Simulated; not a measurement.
# Si3Bi: from a guess to a relaxed structure

Where does this trial cell of Si3Bi go when cell and atoms are let free?

Method: DFT PBE, scalar-relativistic, plane waves, PAW.

**1. The starting structure**

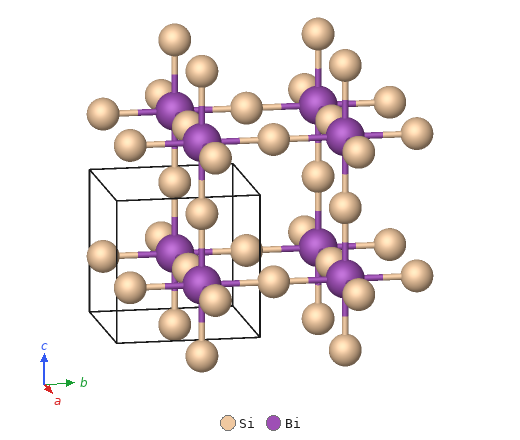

Start, viewed slightly off an axis; silicon light orange, bismuth purple. 2×2×2 cells are drawn. Atoms on the faces are drawn again on the opposite ones.

Coordinates:

```
Si Bi
1.0
     4.52117    0.00000    0.00000
     0.00000    4.52117    0.00000
     0.00000    0.00000    4.52117
Si Bi
3 1
Direct
  0.00000 0.50000 0.50000
  0.50000 0.00000 0.50000
  0.50000 0.50000 0.00000
  0.50000 0.50000 0.50000
```

The cell is invented: random cell by space group and Wyckoff sites (Pm-3m, No. 221). The dimensions are guesses.

**2. Probe: one point on a coarse mesh**

input.yaml reads:

```yaml
crystal:
  lattice:
    - [4.5211742, 0.0, 0.0]
    - [0.0, 4.5211742, 0.0]
    - [0.0, 0.0, 4.5211742]
  atoms:
    - { symbol: Si, position: [0.0, 0.5, 0.5] }
    - { symbol: Si, position: [0.5, 0.0, 0.5] }
    - { symbol: Si, position: [0.5, 0.5, 0.0] }
    - { symbol: Bi, position: [0.5, 0.5, 0.5] }
basis:
  ecutwfc: 420
kpoints:
  mp_grid: { grid: [4, 4, 4] }
hamiltonian:
  xc: pbe
scf:
  occupations: { method: gaussian, width: 0.1 }
  lower_state_search: "off"
output:
  forces: true
  stress: true
  eigenvalues: true
```

Command:

```console
$ dft run input.yaml --threads 1 --pin off --max-ram 2560MiB --backend cpu --events-out ev --progress --plain --runs-dir out
```

Log, shortened:

```text
Warning: RAYON_NUM_THREADS=1 ignored (pool sized by the plan → 1); use --threads N
[...]
Pseudopotentials: kind: paw
Pseudopotential: Si, paw, valence charge 4, recommended cutoff 420 eV (normal), Si.paw
Pseudopotential: Bi, paw, valence charge 15, recommended cutoff 420 eV (normal), Bi.paw
Functional definition: PBE
[...]
Crystal: 4 atoms, lattice volume = 92.417 Å³
Basis set: ecut = 420 eV, 1839 PW (Γ), exchange–correlation on 64×64×64 points (8 copies of the dense FFT grid, shifted against one another)
Bands: 18, of which v1, the nominal top of the filled ones, is band 14 counted from 1 (13 counted from 0)
Symmetry: 48 space group operations
Space group: Pm-3m (ITA 221), of the structure as read, at distance tolerance 4.5e-5 Å
[...]
E sigma→0 (E₀):  -14288.678739 eV
Entropy (-TS):   -0.019182 eV (-4.795 meV/atom)
Fermi energy:    7.856342 eV
[...]
--- Forces (eV/Å), atoms counted from 1 ---
  atom   1  Si     0.00000000     0.00000000     0.00000000
  atom   2  Si    -0.00000000     0.00000000     0.00000000
  atom   3  Si    -0.00000000    -0.00000000     0.00000000
  atom   4  Bi     0.00000000     0.00000000     0.00000000
[...]
--- Stress (GPa, compression-positive) ---
       57.042707       0.000000       0.000000
        0.000000      57.042707      -0.000000
        0.000000       0.000000      57.042707
  P = ⅓ Tr σ = 57.0427 GPa (570.427 kbar)
--- Band table (eV; the first three rows and the last of 10) ---
  k-point 0: bands = ["-16.7205", "-16.7205", "-16.2361", "-16.2361", "-16.2361", "-8.3063", "1.1370", "1.1370", "1.1370", "2.6709", "2.6709", "4.2417", "9.1979", "9.1980", "9.1980", "9.5688", "9.5688", "9.5689"]
[...]
```

It took 0.76 s on 1 thread of Intel Xeon 6975P-C (Granite Rapids), shared host; peak memory 0.34 GiB.

Read-out: pressure 57.0 GPa, largest force 0.00 eV/Å, gap on this mesh none (metal). A guess like this is first relaxed loosely on the coarse mesh.

(Part 1 of 3 ends here.)
